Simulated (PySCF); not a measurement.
# C2HN (SMILES C#C[N]) at 6 levels

Aim: a comparison of 6 runs (U-r2SCAN/STO-6G, U-wB97X-V/STO-6G, UPBE/STO-6G, USVWN5/STO-6G, UMP2/STO-6G, UCISD/STO-6G) of C2HN. 

The results are computed with PySCF 2.14.0.

5 further runs of the same task are left out: 3 that didn't finish, 2 set aside as unsound or not needed.

## (1) The structure to begin with

C2HN: 4 atoms, total charge 0, spin state triplet. SMILES: `C#C[N]`. The C1–H4 distance was set to 2.311 Å, away from the relaxed value. At this shape a bond of the SMILES string is far longer than usual.

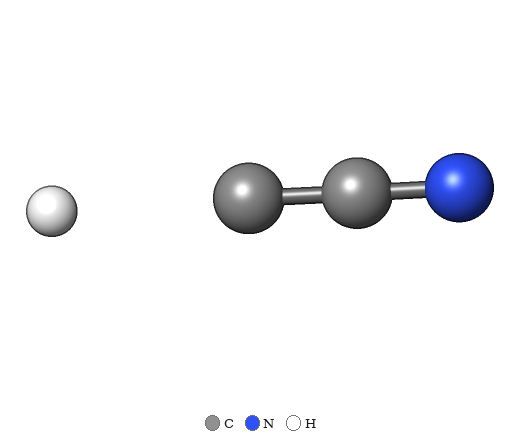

The structure, seen from a chosen angle (carbon grey, nitrogen blue, hydrogen white).

## (2) A single-point energy at U-r2SCAN/STO-6G (run 1)

The input, job.py:

```python
from pyscf import gto, dft

mol = gto.Mole()
mol.atom = '''
C        0.370371      -0.398456       0.223912
C        1.121891      -1.293726       0.724012
N        1.838881      -2.134156       1.187602
H       -1.033650       1.204050      -0.671050
'''
mol.max_memory = 1860
mol.spin = 2
mol.verbose = 3
mol.basis = 'sto-6g'
mol.build()

mf = dft.UKS(mol)
mf.xc = 'r2scan'
mf.conv_tol = 1e-10
mf.grids.level = 5
mf.kernel()
if not mf.converged:
    mf = mf.newton().run(mf.mo_coeff, mf.mo_occ)

etot = mf.e_tot
print('E = %.10f Eh' % etot)
```

Command:

```sh
$ OMP_NUM_THREADS=1 python job.py
```

What it wrote:

```text
WARN: HOMO -0.154692493644795 >= LUMO -0.154714325926887

WARN: HOMO -0.00186233261593168 >= LUMO -0.00645540620048379

WARN: HOMO -0.0701706059963616 >= LUMO -0.0775388214461998

converged SCF energy = -130.760998718441  <S^2> = 2.8653195  2S+1 = 3.5300535
E = -130.7609987184 Eh
```

Wall time 8.1 s (1 thread of AMD EPYC 9R14 (Zen 4), shared host); peak memory 0.21 GiB.

## (3) The energy at U-wB97X-V/STO-6G (run 2)

The input, geometry.xyz:

```xyz
4
C2HN
C      0.370371    -0.398456     0.223912
C      1.121891    -1.293726     0.724012
N      1.838881    -2.134156     1.187602
H     -1.033650     1.204050    -0.671050
```

The input, calc.py:

```python
from pyscf import gto, dft

mol = gto.M(
    atom='geometry.xyz',
    spin=2,
    verbose=3,
    basis='sto-6g',
    max_memory=1860,
    charge=0,
)

ks = dft.UKS(mol)
ks.xc = 'wb97x-v'
ks.grids.level = 5
ks.conv_tol = 1e-10
ks.nlcgrids.level = 1
ks.kernel()
if not ks.converged:
    ks = ks.newton().run(ks.mo_coeff, ks.mo_occ)

e_final = ks.e_tot
print('Final energy', e_final)
```

Command:

```sh
$ OMP_NUM_THREADS=1 python calc.py
```

What it wrote:

```text
WARN: HOMO -0.11171282621471 >= LUMO -0.111824966952969

WARN: HOMO -0.117709720813828 >= LUMO -0.119511773299184

converged SCF energy = -130.702794597666  <S^2> = 2.0845736  2S+1 = 3.0558623
Final energy -130.7027945976665
```

Run time: 43 s. Hardware: 1 thread of AMD EPYC 9R14 (Zen 4), shared host; peak memory 0.19 GiB.

## (4) A single-point energy at UPBE/STO-6G (run 3)

The input, job.py:

```python
from pyscf import gto, dft

mol = gto.M(
    atom=[
    ('C', (0.370371, -0.398456, 0.223912)),
    ('C', (1.121891, -1.293726, 0.724012)),
    ('N', (1.838881, -2.134156, 1.187602)),
    ('H', (-1.033650, 1.204050, -0.671050)),
],
    max_memory=1860,
    spin=2,
    verbose=3,
    basis='sto-6g',
)

mf = dft.UKS(mol, xc='pbe')
mf.grids.level = 5
mf.conv_tol = 1e-10
mf.kernel()
if not mf.converged:
    mf = mf.newton().run(mf.mo_coeff, mf.mo_occ)

etot = mf.e_tot
print('E = %.10f Eh' % etot)
```

Command:

```sh
$ OMP_NUM_THREADS=1 python job.py
```

What it wrote:

```text
WARN: HOMO -0.151543349785163 >= LUMO -0.151560375578119

WARN: HOMO 0.0109788175776149 >= LUMO 0.00952253871014785

WARN: HOMO -0.052464691828364 >= LUMO -0.0677391637759062

WARN: HOMO -0.0549979803289357 >= LUMO -0.0848602729794432

converged SCF energy = -130.644383279024  <S^2> = 2.7386222  2S+1 = 3.4575264
E = -130.6443832790 Eh
```

It took 6.9 s on 1 thread of AMD EPYC 9R14 (Zen 4), shared host; peak memory 0.19 GiB.

Runs 4 to 5 aren't shown in full; the table further down has their settings and results.

## (5) The energy at UCISD/STO-6G (run 6)

The input, run.py:

```python
from pyscf import gto, ci

mol = gto.M(
    atom='C 0.370371 -0.398456 0.223912; C 1.121891 -1.293726 0.724012; N 1.838881 -2.134156 1.187602; H -1.033650 1.204050 -0.671050',
    verbose=3,
    spin=2,
    charge=0,
    max_memory=1860,
    basis='sto-6g',
)

mf = mol.UHF()
mf.conv_tol = 1e-10
mf.kernel()
if not mf.converged:
    mf = mf.newton().run(mf.mo_coeff, mf.mo_occ)

cisd = ci.CISD(mf, frozen=3)
cisd.kernel()
e_final = cisd.e_tot
print('E(%s) = %.9f' % ('CISD', e_final))
```

Command:

```sh
$ OMP_NUM_THREADS=1 python run.py
```

What it wrote:

```text
WARN: HOMO -0.0600748722350266 >= LUMO -0.0625476755110508

SCF not converged.
SCF energy = -130.058584553841 after 50 cycles  <S^2> = 2.1620446  2S+1 = 3.1061517
converged SCF energy = -130.076950752437  <S^2> = 2.8515601  2S+1 = 3.5222493
E(UCISD) = -130.2278656916506  E_corr = -0.1509149392132365
E(CISD) = -130.227865692
```

It took 0.88 s on 1 thread of AMD EPYC 9R14 (Zen 4), shared host; peak memory 0.12 GiB.

## (6) Overview of the runs

| run | level | nlc grid | integration grid | energy (Eh) | dipole moment (D) of the reference | HOMO energy (eV) | LUMO energy (eV) | wall time |
| --- | --- | --- | --- | --- | --- | --- | --- | --- |
| 1 | U-r2SCAN/STO-6G | – | 5 | -130.760999 | 3.20 | -4.94 | -2.26 | 8.1 s |
| 2 | U-wB97X-V/STO-6G | 1 | 5 | -130.702795 | 3.26 | -6.91 | -1.44 | 43 s |
| 3 | UPBE/STO-6G | – | 5 | -130.644383 | 3.50 | -4.10 | -3.40 | 6.9 s |
| 4 | USVWN5/STO-6G | – | 5 | -129.605856 | 3.78 | -3.89 | -3.46 | 3.3 s |
| 5 | UMP2/STO-6G | – | – | -130.186479 | 0.52 | -10.08 | 2.62 | 0.78 s |
| 6 | UCISD/STO-6G | – | – | -130.227866 | 0.52 | -10.08 | 2.62 | 0.88 s |

## (7) Summary of results

| quantity | value |
| --- | --- |
| run 6: total energy | -130.22787 Eh |
| run 6: dipole moment (Hartree–Fock density) | 0.52 D |
| run 6: HOMO energy (Hartree–Fock orbitals) (highest over α and β) | -10.08 eV |
| run 6: LUMO energy (Hartree–Fock orbitals) (lowest over α and β) | 2.62 eV |
| run 6: correlation energy (3 core orbitals frozen) | -150.9 mEh |
| run 6: ⟨S²⟩ of the reference determinant | 2.852 |

What this shows: Over runs 1, 2, 3, 4 the dipole moment (its size) runs from 3.20 D (U-r2SCAN/STO-6G) to 3.78 D (USVWN5/STO-6G). Totals of different functionals can't be ranked against each other. In runs 1, 2, 3, 4, 5, 6 the basis is minimal, so the values are rough. Spin contamination of the reference: run 1 ⟨S²⟩ = 2.87, run 5 ⟨S²⟩ = 2.85, run 6 ⟨S²⟩ = 2.85, run 3 ⟨S²⟩ = 2.74, run 4 ⟨S²⟩ = 2.60. Where it is this large, the reference is a mixture of spin states, and values that rest on it are in doubt. All runs together took 63 s, the longest 43 s.
